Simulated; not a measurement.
# 1T-TiTe2 bilayer (AA) in a perpendicular field

Aim: how the 1T-TiTe2 bilayer (AA) screens a field along its normal, and what the field does to its bands. A positive field points along +c.

Program: an electronic-structure code. Level of theory: plane-wave DFT, PBE-D3(BJ), built-in PAW, in the first sound run; inputs show where later runs differ. Results are calculated unless marked as measured.

### Step 1. The structure

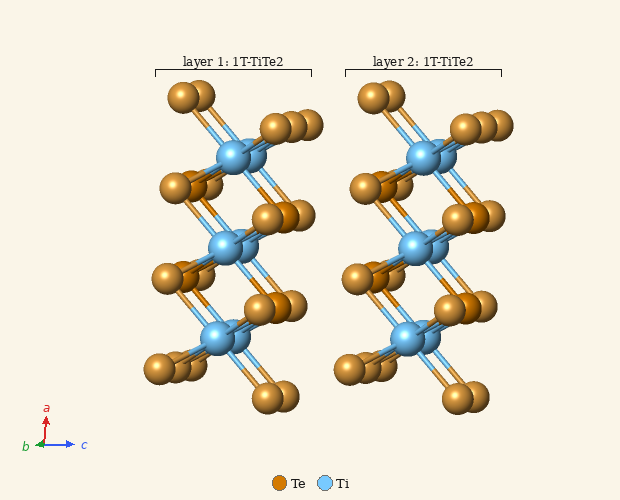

The cell as given, from the side, with the c axis across the page (tellurium orange, titanium blue). 2×1×1 cells are drawn. Some periodic images of atoms are drawn too.

The cell holds 6 atoms: 4 Te and 2 Ti. Its edges and angles: a = 3.750 Å, b = 3.750 Å, c = 52.352 Å, α = 90.0°, β = 90.0°, γ = 120.0°. Regions: layer 1: 1T-TiTe2, 3 atoms (2 Te and 1 Ti); layer 2: 1T-TiTe2, 3 atoms (2 Te and 1 Ti). Vacuum lies along c.

### Step 2. Relaxing the slab

The starting cell is a guess, so the in-plane lattice and the atoms are relaxed first, with the slab cut off from its images along the normal.

input.yaml reads:

```yaml
crystal:
  lattice:
    - [3.75, 0.0, 0.0]
    - [-1.875, 3.2475952642, 0.0]
    - [0.0, 0.0, 52.3518433073]
  atoms:
    - { symbol: Te, position: [0.6666666667, 0.3333333333, 0.3982667788] }
    - { symbol: Ti, position: [0.0, 0.0, 0.433374632] }
    - { symbol: Te, position: [0.3333333333, 0.6666666667, 0.4684824851] }
    - { symbol: Te, position: [0.6666666667, 0.3333333333, 0.5315175149] }
    - { symbol: Ti, position: [0.0, 0.0, 0.566625368] }
    - { symbol: Te, position: [0.3333333333, 0.6666666667, 0.6017332212] }
  periodic: [true, true, false]
kpoints:
  mp_grid: { grid: [12, 12, 1] }
hamiltonian:
  xc: pbe
  dispersion: d3bj
scf:
  occupations: { method: fermi_dirac, width: 0.05 }
  convergence: { dr2_threshold: 1.0e-09 }
relax:
  f_tol: 0.004
  max_steps: 90
  cell: {}
output:
  write_potential: true
  write_density: true
  volumetric_format: npy
```

Launch:

```
dft run input.yaml --threads 4 --pin off --max-ram 6144MiB --backend cpu --events-out ev --progress --plain --runs-dir out
```

Numbers of over 12 decimals in the logs are rounded to 6 here.

Log:

```text
Warning: relax.cell: scf.convergence.dr2_threshold = 1e-9 eV is looser than the 1.40680404295e-10 eV advised for a relaxation that steers and ends on the stress (1e-10 eV for each atom of the cell: 6, times the square of relax.cell.stress_2d_tol = 0.05 N/m over 20.7 Å (the atoms' height at the walk's start and 5 Å past either face), 2.421e-2 GPa, over a crystal's default 0.05). What an SCF threshold leaves in a stress goes as its square root, and in the free energy as the threshold itself, and one threshold admits the most on a small cell: [figures from the program's tests cut] Set scf.convergence.dr2_threshold to 1.40680404295e-10 eV or tighter. [rest of the remark cut]
Engine: dft, x86_64-unknown-linux-gnu
Pseudopotentials: kind: paw
Pseudopotential: Te, paw, valence charge 16, recommended cutoff 420 eV (normal), Te.paw
Pseudopotential: Ti, paw, valence charge 12, recommended cutoff 420 eV (normal), Ti.paw
Functional definition: PBE
  parameter kappa = 0.804
  parameter beta = 0.066725
  exchange = pbe_x(kappa = kappa, mu = beta*pi^2/3)
  correlation = pbe_c(beta = beta)
Crystal: 6 atoms, lattice volume = 637.566 Å³
Basis set: ecut = 420 eV, 12535 PW (Γ), exchange–correlation on 54×54×720 points (8 copies of the dense FFT grid, shifted against one another)
Bands: 53, of which v1, the nominal top of the filled ones, is band 44 counted from 1 (43 counted from 0)
Symmetry: 12 space group operations
Space group: P-3m1 (ITA 164), of the structure as read, at distance tolerance 8.6e-5 Å
k-points: 19 of 144
Non-local potential: Te, projectors of the file, l = 0: 2, l = 1: 2, l = 2: 2, l = 3: 2
Non-local potential: Ti, projectors of the file, l = 0: 3, l = 1: 2, l = 2: 3, l = 3: 1
PAW form: soft (Blöchl's): semilocal exchange-correlation on the pseudo side does not see the compensation charge
PAW one-centre angular grid: Te, 590 points (default); XC on 64 Gauss nodes
PAW one-centre angular grid: Ti, 590 points (default); XC on 64 Gauss nodes
Initial density: superposition of atomic densities (neutral atoms: chi_scale 0, normalization atom), corrected by the library's trained network
Initial wavefunctions: pseudopotential atomic-orbital guess
Functional: x = pbe(κ = 0.804, μ = 0.219515), c = pbe(β = 0.066725)
SCF iter   1: F=—  HF=-32925.613521 eV  |F-HF|=—  |Δ(HF+E_count)|=         —  Δρ=1.44e-3  dr2=4.18e-2  ethr=1.77e-3  ⟨swp⟩=14.5  Hψ=5534  notcnv=0
preconditioner: auto → LDOS  [metal: Δε(μ)=0.062 eV  Ē_g=5.879 eV  σ=0.050 eV  W_gap=0.30  n_scr=62 (ndim 8)  ℏωp=8.3 eV  f_vac=0.720  D(μ)=2.86/eV (n_scr^D=14)  β→1.0]
SCF iter   2: F=—  HF=-32925.610859 eV  |F-HF|=—  |Δ(HF+E_count)|=   2.66e-3  Δρ=1.34e-3  dr2=4.70e-2  ethr=4.75e-5  ⟨swp⟩=3.5  Hψ=2357  notcnv=0  defer=8
SCF iter   3: F=—  HF=-32925.607692 eV  |F-HF|=—  |Δ(HF+E_count)|=   3.17e-3  Δρ=3.50e-4  dr2=3.95e-3  ethr=4.75e-5  ⟨swp⟩=2.3  Hψ=1378  notcnv=0  defer=8
SCF iter   4: F=—  HF=-32925.607336 eV  |F-HF|=—  |Δ(HF+E_count)|=   3.56e-4  Δρ=8.78e-5  dr2=8.20e-5  ethr=4.49e-6  ⟨swp⟩=3.0  Hψ=1495  notcnv=0  defer=8
SCF iter   5: F=—  HF=-32925.607360 eV  |F-HF|=—  |Δ(HF+E_count)|=   2.43e-5  Δρ=1.95e-5  dr2=2.58e-6  ethr=9.31e-8  ⟨swp⟩=3.3  Hψ=1966  notcnv=0  defer=8
SCF iter   6: F=—  HF=-32925.607402 eV  |F-HF|=—  |Δ(HF+E_count)|=   4.13e-5  Δρ=8.55e-6  dr2=1.40e-6  ethr=2.93e-9  ⟨swp⟩=3.6  Hψ=2223  notcnv=0  defer=8
SCF iter   7: F=—  HF=-32925.607402 eV  |F-HF|=—  |Δ(HF+E_count)|=   6.74e-7  Δρ=2.64e-6  dr2=1.17e-7  ethr=1.59e-9  ⟨swp⟩=2.8  Hψ=1439  notcnv=0  defer=8
SCF iter   8: F=—  HF=-32925.607403 eV  |F-HF|=—  |Δ(HF+E_count)|=   1.34e-7  Δρ=9.96e-7  dr2=8.32e-9  ethr=1.33e-10  ⟨swp⟩=3.4  Hψ=2006  notcnv=0  defer=8
SCF iter   9: F=-32925.607403 eV  HF=-32925.607403 eV  |F-HF|=8.44e-9  |Δ(HF+E_count)|=   4.36e-8  Δρ=2.54e-7  dr2=5.33e-10  ethr=1.14e-12  ⟨swp⟩=12.5  Hψ=7133  notcnv=0
SCF 1 converged in 9 iterations: F = -32925.607403 eV  dr2 = 5.33e-10
  greatest PAW one-centre occupation: 0.999 electrons in one spin orbital (limit 2), on the Ti atom at site 4 (counted from 0), in its partial waves of l = 0
relax step   1: F+E_penalty+E_count = -32925.60740263 eV  Δ(F+E_penalty+E_count) = +0.000e0 eV  max|allowed force component| = 8.358e-1 eV/Å  Δτ_max = 0.0000 Å  P = -5.871 N/m  Ω = 637.566 Å³  fix = [c, alpha, beta]  reactions: c -0.000 N/m  (9 SCF iters, accepted)
Crystal: 6 atoms, lattice volume = 623.374 Å³
Basis set: ecut = 420 eV, 12235 PW (Γ), exchange–correlation on 54×54×720 points (8 copies of the dense FFT grid, shifted against one another)
Initial density: handed on by an earlier stage of this run
Initial wavefunctions: those handed on with the density
iter 1 solved again at ethr=9.14e-4 eV; its pass at ethr=3.10e-3 eV (dr2=8.05e-1 eV) is discarded
SCF iter   1: F=—  HF=-32925.809220 eV  |F-HF|=—  |Δ(HF+E_count)|=         —  Δρ=7.11e-3  dr2=8.03e-1  ethr=9.14e-4  ⟨swp⟩=2.1  Hψ=6544  notcnv=0
preconditioner: auto → LDOS  [metal: Δε(μ)=0.079 eV  Ē_g=6.077 eV  σ=0.050 eV  W_gap=0.34  n_scr=50 (ndim 8)  ℏωp=8.4 eV  f_vac=0.728  D(μ)=2.54/eV (n_scr^D=14)  β→1.0]
SCF iter   2: F=—  HF=-32925.852149 eV  |F-HF|=—  |Δ(HF+E_count)|=   4.29e-2  Δρ=7.77e-3  dr2=1.17e0  ethr=9.13e-4  ⟨swp⟩=4.1  Hψ=1918  notcnv=0  defer=1
SCF iter   3: F=—  HF=-32925.733464 eV  |F-HF|=—  |Δ(HF+E_count)|=   1.19e-1  Δρ=7.80e-4  dr2=3.41e-3  ethr=9.13e-4  ⟨swp⟩=3.3  Hψ=1704  notcnv=0  defer=11
SCF iter   4: F=—  HF=-32925.730175 eV  |F-HF|=—  |Δ(HF+E_count)|=   3.29e-3  Δρ=3.67e-4  dr2=3.21e-3  ethr=3.87e-6  ⟨swp⟩=4.2  Hψ=2566  notcnv=0  defer=15
SCF iter   5: F=—  HF=-32925.729519 eV  |F-HF|=—  |Δ(HF+E_count)|=   6.57e-4  Δρ=9.02e-5  dr2=2.56e-4  ethr=3.65e-6  ⟨swp⟩=3.8  Hψ=2155  notcnv=0  defer=15
SCF iter   6: F=—  HF=-32925.729510 eV  |F-HF|=—  |Δ(HF+E_count)|=   8.25e-6  Δρ=2.23e-5  dr2=1.49e-5  ethr=2.90e-7  ⟨swp⟩=2.9  Hψ=1443  notcnv=0  defer=15
SCF iter   7: F=—  HF=-32925.729520 eV  |F-HF|=—  |Δ(HF+E_count)|=   1.01e-5  Δρ=1.02e-5  dr2=4.46e-6  ethr=1.69e-8  ⟨swp⟩=3.1  Hψ=2019  notcnv=0  defer=15
SCF iter   8: F=—  HF=-32925.729553 eV  |F-HF|=—  |Δ(HF+E_count)|=   3.25e-5  Δρ=3.57e-6  dr2=2.34e-7  ethr=5.07e-9  ⟨swp⟩=2.8  Hψ=1327  notcnv=0  defer=15
SCF iter   9: F=—  HF=-32925.729553 eV  |F-HF|=—  |Δ(HF+E_count)|=   1.10e-7  Δρ=8.21e-7  dr2=8.53e-9  ethr=2.66e-10  ⟨swp⟩=3.6  Hψ=2000  notcnv=0  defer=15
SCF iter  10: F=-32925.729553 eV  HF=-32925.729553 eV  |F-HF|=3.57e-9  |Δ(HF+E_count)|=   7.77e-9  Δρ=2.52e-7  dr2=6.70e-10  ethr=1.14e-12  ⟨swp⟩=12.3  Hψ=7338  notcnv=0
SCF 2 converged in 10 iterations: F = -32925.729553 eV  dr2 = 6.70e-10
[...]
SCF iter   8: F=—  HF=-32925.868700 eV  |F-HF|=—  |Δ(HF+E_count)|=   3.40e-7  Δρ=1.50e-6  dr2=2.36e-8  ethr=1.41e-10  ⟨swp⟩=3.1  Hψ=2142  notcnv=0
SCF iter   9: F=—  HF=-32925.868700 eV  |F-HF|=—  |Δ(HF+E_count)|=   5.41e-8  Δρ=4.42e-7  dr2=1.07e-9  ethr=2.69e-11  ⟨swp⟩=3.2  Hψ=2151  notcnv=0
SCF iter  10: F=-32925.868700 eV  HF=-32925.868700 eV  |F-HF|=2.90e-9  |Δ(HF+E_count)|=   8.16e-9  Δρ=1.34e-7  dr2=6.36e-11  ethr=1.14e-12  ⟨swp⟩=11.5  Hψ=6761  notcnv=0
SCF 3 converged in 10 iterations: F = -32925.868700 eV  dr2 = 6.36e-11
relax step   3: F+E_penalty+E_count = -32925.86870021 eV  Δ(F+E_penalty+E_count) = -1.391e-1 eV  max|allowed force component| = 1.011e-1 eV/Å  Δτ_max = 0.1933 Å  P = -0.680 N/m  Ω = 617.000 Å³  energy of the carried Pulay correction = +7.435e-4 eV  fix = [c, alpha, beta]  reactions: c -0.000 N/m  (10 SCF iters, accepted)
[...]
relax step   4: F+E_penalty+E_count = -32925.86813178 eV  Δ(F+E_penalty+E_count) = +5.684e-4 eV  max|allowed force component| = 2.117e-1 eV/Å  Δτ_max = 0.1918 Å  P = +0.407 N/m  Ω = 612.790 Å³  energy of the carried Pulay correction = +8.987e-4 eV  fix = [c, alpha, beta]  (10 SCF iters, rejected (line search))
[...]
relax step   5: F+E_penalty+E_count = -32925.88199959 eV  Δ(F+E_penalty+E_count) = -1.330e-2 eV  max|allowed force component| = 4.271e-2 eV/Å  Δτ_max = 0.0848 Å  P = -0.007 N/m  Ω = 615.165 Å³  energy of the carried Pulay correction = +8.110e-4 eV  fix = [c, alpha, beta]  reactions: c -0.000 N/m  (9 SCF iters, accepted)
[...]
relax step   6: F+E_penalty+E_count = -32925.88314792 eV  Δ(F+E_penalty+E_count) = -1.148e-3 eV  max|allowed force component| = 8.182e-3 eV/Å  Δτ_max = 0.0263 Å  P = +0.013 N/m  Ω = 615.234 Å³  energy of the carried Pulay correction = +8.085e-4 eV  fix = [c, alpha, beta]  reactions: c +0.000 N/m  (8 SCF iters, accepted)
[...]
relax step   7: F+E_penalty+E_count = -32925.88316397 eV  Δ(F+E_penalty+E_count) = -1.604e-5 eV  max|allowed force component| = 1.738e-3 eV/Å  Δτ_max = 0.0044 Å  P = -0.004 N/m  Ω = 615.505 Å³  energy of the carried Pulay correction = +7.985e-4 eV  fix = [c, alpha, beta]  reactions: c -0.000 N/m  (7 SCF iters, accepted)
Basis set: ecut = 420 eV, 12019 PW (Γ), exchange–correlation on 50×50×720 points (8 copies of the dense FFT grid, shifted against one another)
Initial wavefunctions: pseudopotential atomic-orbital guess (no wavefunctions were taken with the density)
iter 1 solved again at ethr=1.28e-6 eV; its pass at ethr=3.10e-3 eV (dr2=1.12e-3 eV) is discarded
SCF iter   1: F=—  HF=-32925.882269 eV  |F-HF|=—  |Δ(HF+E_count)|=         —  Δρ=1.74e-5  dr2=2.74e-7  ethr=1.28e-6  ⟨swp⟩=5.0  Hψ=8825  notcnv=0
eigensolver tolerance schedule: the retry pair's looser diagonalisation over-reported the residual by 4102.62 of it (diagonalisation noise at an unbounded share of the residual, at the tolerance the schedule requests for it); recorded, not acted on — ethr = c·dr2/N_el stays at c = 1.0e-1
preconditioner: auto → LDOS  [metal: Δε(μ)=0.068 eV  Ē_g=6.208 eV  σ=0.050 eV  W_gap=0.33  n_scr=50 (ndim 8)  ℏωp=8.5 eV  f_vac=0.733  D(μ)=2.38/eV (n_scr^D=12)  β→1.0]
SCF iter   2: F=—  HF=-32925.882306 eV  |F-HF|=—  |Δ(HF+E_count)|=   3.71e-5  Δρ=5.06e-6  dr2=1.52e-7  ethr=3.11e-10  ⟨swp⟩=5.3  Hψ=3305  notcnv=0
SCF iter   3: F=—  HF=-32925.882306 eV  |F-HF|=—  |Δ(HF+E_count)|=   9.45e-8  Δρ=1.50e-6  dr2=4.63e-8  ethr=1.72e-10  ⟨swp⟩=3.0  Hψ=2012  notcnv=0
SCF iter   4: F=—  HF=-32925.882306 eV  |F-HF|=—  |Δ(HF+E_count)|=  7.28e-10  Δρ=7.41e-7  dr2=7.41e-9  ethr=5.26e-11  ⟨swp⟩=4.0  Hψ=2465  notcnv=0
SCF iter   5: F=-32925.882306 eV  HF=-32925.882306 eV  |F-HF|=2.95e-9  |Δ(HF+E_count)|=   6.96e-9  Δρ=1.45e-7  dr2=1.53e-10  ethr=1.14e-12  ⟨swp⟩=14.4  Hψ=8119  notcnv=0
SCF 8 converged in 5 iterations: F = -32925.882306 eV  dr2 = 1.53e-10
relax step   8: F+E_penalty+E_count = -32925.88230565 eV  Δ(F+E_penalty+E_count) = +8.583e-4 eV  max|allowed force component| = 1.731e-3 eV/Å  Δτ_max = 0.0000 Å  P = -0.001 N/m  Ω = 615.505 Å³  fix = [c, alpha, beta]  reactions: c -0.000 N/m  stress off target by 1.34e-3 N/m on what of the cell is left free  SCF on the basis re-selected at this cell (its energy is not comparable with the rows above)  (5 SCF iters)
basis re-selected at this cell: Δ(F+E_penalty+E_count) = +8.583e-4 eV, ΔP = +0.003 N/m vs the last step (what re-selecting the basis moved, of the pressure what is left beyond the Pulay correction that the steps carried, after the strain that the cell walked since its last selection, with what the two solves' SCF thresholds leave and, on support functions, any second-order correction that the steps lacked; it is no measure of the basis error at this ecutwfc). The dense FFT grid was sized anew with the basis: this SCF ran on 25×25×360 points, the steps before it on 27×27×360, so part of this shift can come from that change (see relax.cell in the input reference). [rest of the remark cut]
SCF converged after 5 iterations
Free energy (F): -32925.882306 eV
Harris-Foulkes:  -32925.882306 eV  (|F-HF|=2.95e-9)
Internal energy: -32925.861993 eV  (E = F + TS)
E sigma→0 (E₀):  -32925.872149 eV
Entropy (-TS):   -0.020313 eV (-3.385 meV/atom)
Fermi energy:    -4.821214 eV
--- Per-component energies (eV) ---
  E_band       = -2663.007647
  E_kinetic    = 1268.746315
  E_local      = -539697.176477  (includes V_loc(G=0)·N_el)
  E_nonlocal   = -1223.833336
  E_hartree    = 269757.395741
  E_xc         = -693.961770
  E_vxc        = -663.004041  (∫ρ·V_xc dr)
  E_paw        = -20745.296965  (= ΣΔE_a)
  E_vpaw       = -1862.528401  (= ΣTr[D̂ρ^β])
  E_aug_tail   = -0.000491  (compensation charges beyond the density's cutoff)
  E_ewald      = 258410.883097
  E_disp       = -2.618108  (pairwise vdW)
  E_smearing   = -0.020313  (= −TS)
  E_closure    = -0.000000  (closes the sum)
  Σ components = -32925.882306   (vs F -32925.882306, Δ=0.00e0)
--- Forces (eV/Å), atoms counted from 1 ---
  atom   1  Te    -0.00000000     0.00000000     0.00075089
  atom   2  Ti     0.00000000    -0.00000000    -0.00173147
  atom   3  Te    -0.00000000    -0.00000000     0.00169343
  atom   4  Te    -0.00000000     0.00000000    -0.00169343
  atom   5  Ti     0.00000000     0.00000000     0.00173147
  atom   6  Te    -0.00000000    -0.00000000    -0.00075089
  max |Σ_I F_I| component: 4.63e-18 eV/Å
--- 2D stress c σ (N/m, compression-positive) ---
       -0.001338      -0.000000      -0.000000
       -0.000000      -0.001338       0.000000
       -0.000000       0.000000      -0.000000
  P = ½ c Tr σ = -0.0013 N/m
--- Band table (eV; the first three rows and the last of 19) ---
  k-point 0: bands = [... 40 lower, -4.4658, -4.3419, -4.3419, -4.3356, -4.3356, -3.8146, -3.6722, -3.6722, ... 5 higher]
  k-point 1: bands = [... 40 lower, -4.8939, -4.7828, -4.6061, -4.5438, -4.4419, -4.1493, -3.5909, -3.5048, ... 5 higher]
  k-point 2: bands = [... 40 lower, -5.9082, -5.3075, -5.0179, -4.9009, -4.5299, -4.3126, -3.6262, -3.3611, ... 5 higher]
  k-point 18: bands = [... 40 lower, -7.0317, -7.0317, -6.6976, -6.6976, -3.6898, -3.6898, -3.6256, -3.6203, ... 5 higher]
  the weakly bound empty levels are not read free of the cell's end (no_gap_told)
--- Relaxed structure (7 steps of the walk, 6 accepted, 1 SCFs on fresh bases) ---
  F+E_penalty+E_count = -32925.88230565 eV   max|allowed force component| = 1.731e-3 eV/Å   (the final SCF, on the basis selected at the relaxed cell)
  cell:  # Å, volume = 615.5049 Å³
    - [3.684550, 0.0, 0]
    - [-1.842275, 3.190914, 0]
    - [0, 0, 52.3518433073]
  atoms:
    - { symbol: Te, position: [0.666667, 0.333333, 0.404713] }
    - { symbol: Ti, position: [9.111649510283885e-18, 0, 0.438466] }
    - { symbol: Te, position: [0.333333, 0.666667, 0.471593] }
    - { symbol: Te, position: [0.666667, 0.333333, 0.528407] }
    - { symbol: Ti, position: [-9.111649510283886e-18, 0, 0.561534] }
    - { symbol: Te, position: [0.333333, 0.666667, 0.595287] }
```

Run time: 65 s. Hardware: 4 threads of Intel Xeon Platinum 8488C (Sapphire Rapids), shared host; peak memory 1.5 GiB.

Relaxation path:

```
step  energy less that of the first step (eV)  largest force component (eV/Å)  volume (Å³)
   1                                   0.0000                          0.8358       637.57
   2                                  -0.1221                          0.7734       623.37
   3                                  -0.2613                          0.1011       617.00
   4                                  -0.2607                          0.2117       612.79
   5                                  -0.2746                          0.0427       615.17
   6                                  -0.2757                          0.0082       615.23
   7                                  -0.2758                          0.0017       615.50
  8*                                  -0.2749                          0.0017       615.50
```

Relaxation steps marked * repeat the geometry before them on a plane-wave basis chosen anew for their cell, so energy and pressure can jump there. Relaxation step 4 was tried and not accepted.

The run keeps the 12 symmetry operations that it works with, so distortions that break them were not tested.

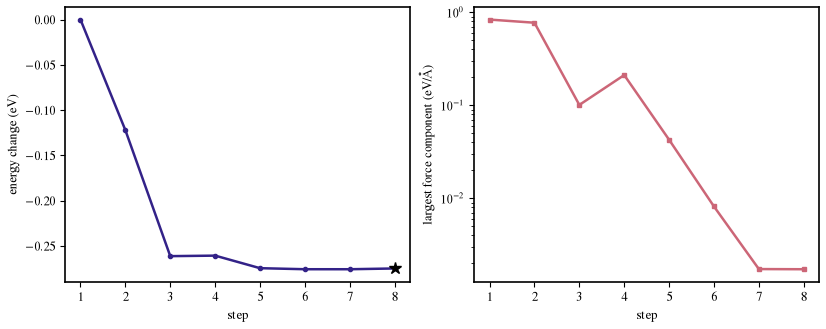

Energy and largest force along the relaxation. Stars mark steps on a basis chosen anew.

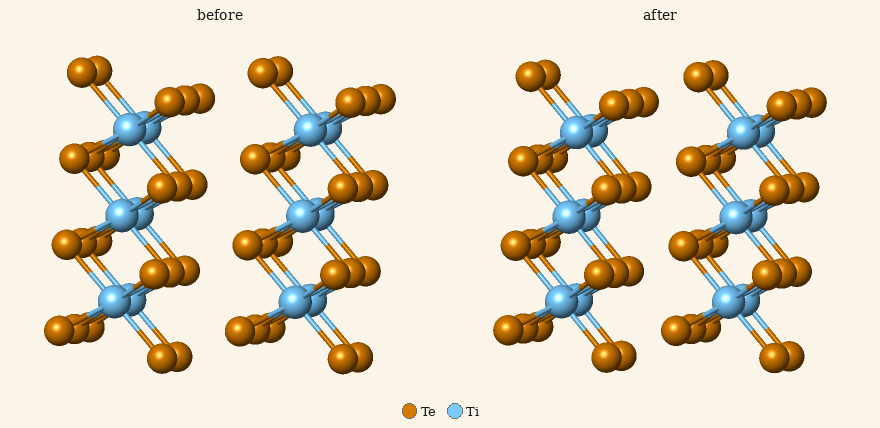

The structure before and after the relaxation, drawn at the same scale.

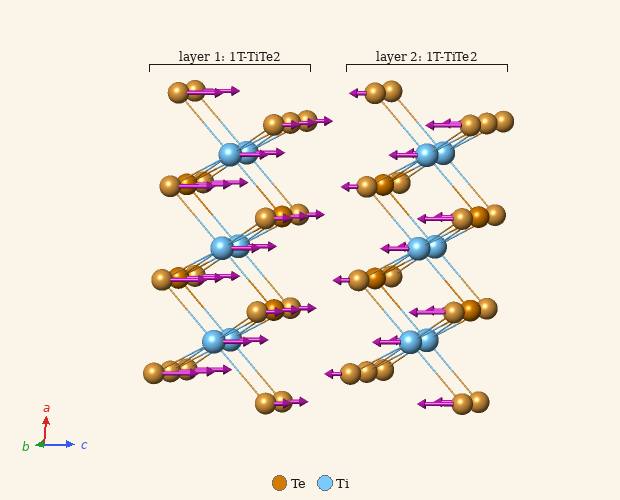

Displacements in the relaxation, exaggerated, measured against the changing cell; the longest in the cell stands for 0.34 Å. 2×1×1 cells are drawn. Some periodic images of atoms are drawn too.

```
cell as run  before  after  change
      a (Å)   3.750  3.685  -1.7 %
      b (Å)   3.750  3.685  -1.7 %
```

The atoms that moved most (Å, along periodic axes as changes of fractional coordinates times the final cell, across vacuum about the mean position):

```
atom     dx     dy      dz  length
 Te6  0.000  0.000  -0.337   0.337
 Te1  0.000  0.000   0.337   0.337
 Ti5  0.000  0.000  -0.267   0.267
 Ti2  0.000  0.000   0.267   0.267
 Te3  0.000  0.000   0.163   0.163
 Te4  0.000  0.000  -0.163   0.163
```

The relaxed structure:

```cif
data_structure
_symmetry_space_group_name_H-M 'P 1'
_symmetry_Int_Tables_number 1
_cell_length_a 3.6845
_cell_length_b 3.6845
_cell_length_c 52.3518
_cell_angle_alpha 90.000
_cell_angle_beta 90.000
_cell_angle_gamma 120.000
_cell_volume 615.50
loop_
_atom_site_label
_atom_site_type_symbol
_atom_site_fract_x
_atom_site_fract_y
_atom_site_fract_z
_atom_site_occupancy
Te1 Te 0.66667 0.33333 0.40471 1
Ti2 Ti 0.00000 0.00000 0.43847 1
Te3 Te 0.33333 0.66667 0.47159 1
Te4 Te 0.66667 0.33333 0.52841 1
Ti5 Ti 0.00000 0.00000 0.56153 1
Te6 Te 0.33333 0.66667 0.59529 1
```

Numbers from this step:

| Quantity | Value |
| --- | --- |
| energy at zero smearing | -32925.8721 eV |

The lattice constant a goes from 3.750 to 3.685 Å.

(Part 1 of 3 ends here.)

[Logs are printed without paths, hosts, clocks, repeated set-up lines and the standing remarks that a program may print on its own settings, such as how far it seeks lower states.]

[Hosts, paths, dates, database ids (printed as entryN), source tags and the programs' standing remarks are cut or masked in the printed files.]

[Maps of the electrostatic potential energy from the program leave out the sawtooth potential of an applied field or a dipole correction, so their vacuum need not be flat; planar profiles and work functions include it.]
